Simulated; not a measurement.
CH₅InO₂: frequency calculation

- system: CH₅InO₂
- method: HF/STO-3G, RHF

The geometry was optimised with HF/STO-3G. Figures and captions count atoms from 1; the log counts them from 0 in places.

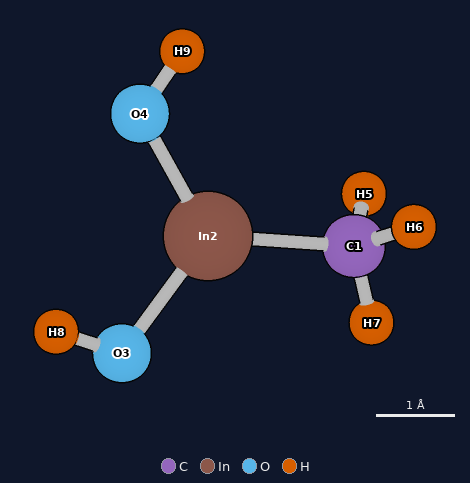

Figure 1. The input geometry (ball-and-stick view, seen at a tilt; atoms are numbered from 1 in the order of the input). Sticks mark near contacts. Bond lengths as drawn: C–H 1.08 Å, C–In 2.07 Å, H–O 0.98 to 0.99 Å and In–O 1.90 to 1.91 Å.

Input file
```yaml
crystal:
  periodic: [false, false, false]
  atoms:
    - {symbol: C, position_ang: [-0.086744, 0.869072, -1.282609]}
    - {symbol: In, position_ang: [0.130761, -0.362568, 0.367858]}
    - {symbol: O, position_ang: [1.424804, -1.760139, 0.460325]}
    - {symbol: O, position_ang: [-0.879299, -0.294464, 1.980559]}
    - {symbol: H, position_ang: [-1.110006, 0.913386, -1.632936]}
    - {symbol: H, position_ang: [0.202467, 1.890098, -1.067996]}
    - {symbol: H, position_ang: [0.514013, 0.550964, -2.124135]}
    - {symbol: H, position_ang: [1.364143, -2.223074, 1.328287]}
    - {symbol: H, position_ang: [-1.560040, 0.416624, 1.970648]}
basis:
  gaussian:
    orbitals: STO-3G
phonons:
  temperatures: {t_min: 298.15, t_max: 298.15, t_step: 1}
hamiltonian:
  xc: hf
```

Launched with:
```bash
dft run in.yaml --threads 1 --pin off --max-ram 3480MiB --events-out events.jsonl --progress --plain --runs-dir runs
```

Log
```
Functional definition: HF
  name "HF"
  exchange = exact_x
  correlation = 0
675 factors; integrals over basis functions are off by at most 1.5e-5 eV
mean field evaluation 1: about -159751.5170 eV, gradient 3.1e1 eV
mean field evaluation 2: about -159751.6074 eV, gradient 3.1e1 eV
mean field evaluation 4: about -159755.4147 eV, gradient 1.7e0 eV
mean field evaluation 8: about -159755.4293 eV, gradient 4.4e-4 eV
mean field -159755.42932981 eV, -5870.9037417513 hartree, gradient 1.1e-5 eV, S^2 0.000000; 0 other end points of the search recorded, 0 dependent functions left out
the calculation of the forces begins
reference -159755.42932981 eV, -5870.9037417513 hartree; 38, 38 occupied and 9, 9 virtual orbitals, 675 factors
these checks for a lower state are left out or cut short: stability, starts, cluster_reference, orbital_swaps, neighbouring_geometries, increment
675 factors; integrals over basis functions are off by at most 1.5e-5 eV
mean field evaluation 16: about -159755.4291 eV, gradient 8.6e-4 eV
mean field -159755.42910941 eV, -5870.9037336517 hartree, gradient 9.1e-6 eV, S^2 0.000000; 0 other end points of the search recorded, 0 dependent functions left out
[... from here on the field's lines of each further geometry are left out, up to the last ...]
the calculation of the forces begins
reference -159755.42932077 eV, -5870.9037414190 hartree; 38, 38 occupied and 9, 9 virtual orbitals, 675 factors
these checks for a lower state are left out or cut short: stability, starts, cluster_reference, orbital_swaps, neighbouring_geometries, increment
675 factors; integrals over basis functions are off by at most 1.5e-5 eV
mean field evaluation 384: about -159755.3173 eV, gradient 4.9e-4 eV
mean field -159755.42932071 eV, -5870.9037414168 hartree, gradient 9.1e-6 eV, S^2 0.000000; 0 other end points of the search recorded, 0 dependent functions left out
the calculation of the forces begins
reference -159755.42932071 eV, -5870.9037414168 hartree; 38, 38 occupied and 9, 9 virtual orbitals, 675 factors
WARN: phonons: modes at or below zero, which the zero-point energy, F, S and C_V leave out: 1, the lowest at -16.02 cm⁻¹. A minimum has none, and a first-order saddle one
Total energy: -159755.42932981 eV, -5870.9037417513 hartree
Atom 0 at    -0.086744     0.869072    -1.282609 Å, force     0.000017     0.000022     0.000221 eV/Å
Atom 1 at     0.130761    -0.362568     0.367858 Å, force     0.000162    -0.000039    -0.000453 eV/Å
Atom 2 at     1.424804    -1.760139     0.460325 Å, force    -0.000179     0.000139     0.000146 eV/Å
Atom 3 at    -0.879299    -0.294464     1.980559 Å, force     0.000071    -0.000313     0.000296 eV/Å
Atom 4 at    -1.110006     0.913386    -1.632936 Å, force     0.000002     0.000054     0.000104 eV/Å
Atom 5 at     0.202467     1.890098    -1.067996 Å, force     0.000116    -0.000029     0.000008 eV/Å
Atom 6 at     0.514013     0.550964    -2.124135 Å, force     0.000021    -0.000222    -0.000118 eV/Å
Atom 7 at     1.364143    -2.223074     1.328287 Å, force     0.000183     0.000080    -0.000213 eV/Å
Atom 8 at    -1.560040     0.416624     1.970648 Å, force    -0.000394     0.000310     0.000008 eV/Å
Dipole moment:    -0.214651     0.249982    -0.042972 e Å
Vibrations: -16.02 134.13 152.79 159.63 361.88 381.29 532.66 581.60 615.91 855.87 883.31 985.66 1019.81 1626.73 1878.22 1879.97 3548.34 3719.92 3730.46 4223.59 4234.36 cm⁻¹, zero-point energy 1.953132 eV
```

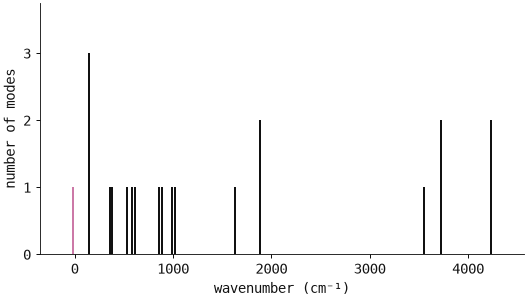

Figure 2. Harmonic vibrational wavenumbers from the force constants; neighbouring modes closer than 19 cm⁻¹ are counted in one stick, and imaginary ones are drawn at negative wavenumbers. 21 modes from 16i to 4234 cm⁻¹, 1 imaginary beyond 8i (16i cm⁻¹): not a clean minimum; so soft a mode can be a shallow saddle, an incomplete relaxation or noise of the force constants.

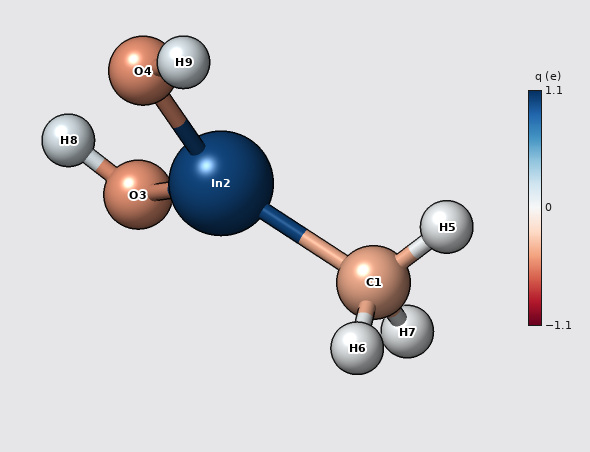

Figure 3. Mulliken charges, as the colour of each atom (ball-and-stick view, seen at an oblique angle; atoms are numbered from 1 in the order of the input). By element: C −0.39, In +1.00, O −0.48 and H +0.04 to +0.12 e.

Results in brief

| quantity | value |
| --- | --- |
| outcome | converged |
| total energy | −5870.903742 hartree |
| basis functions | 47 |
| largest force | 0.001 eV/Å |
| zero-point energy | 0.071776 hartree |
| dipole moment | 1.60 D |
| wavenumbers, lowest and highest | 16i and 4234 cm⁻¹ |
| hardware | 1 thread of Arm Neoverse V1, 112 GiB of memory available, shared host |
| wall time | 73 s |
| peak memory | 0.12 GiB |
